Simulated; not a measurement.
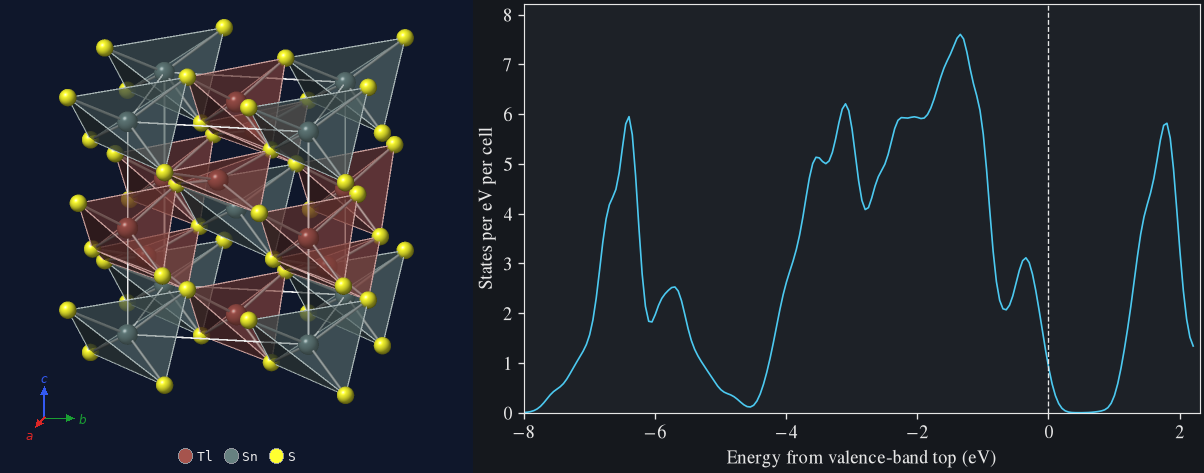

Write a caption that states what the plot shows.

Density of states of Tl$_{2}$SnS$_{4}$, space group I-4 (No. 82), 7 atoms in the cell, Al2ZnS4-82 type type, beside the structure. DFT, r2SCAN+rVV10, plane waves, PAW, no spin polarisation, 6×6×6 k mesh, Fermi-Dirac smearing of 0.03 eV. Energies are counted from the top of the valence band. The curve is built from the levels of the k mesh with Gaussians 0.3 eV wide, which also blur the band edges.

There is a gap; over the k points computed it is 0.86 eV (indirect; the smallest direct gap is 1.19 eV). Within the window shown, the tallest peak of the filled states lies 1.3 eV under the valence-band top, at about 7.6 states per eV and cell.

Spin-orbit coupling is left out, which matters for Tl.

The r2SCAN+rVV10 single point behind this (7 atoms in its input) took 53 s of wall time on 4 threads of Intel Xeon at 2.5 GHz (Skylake/Cascade Lake). The host was shared with other jobs. The program was a development build.
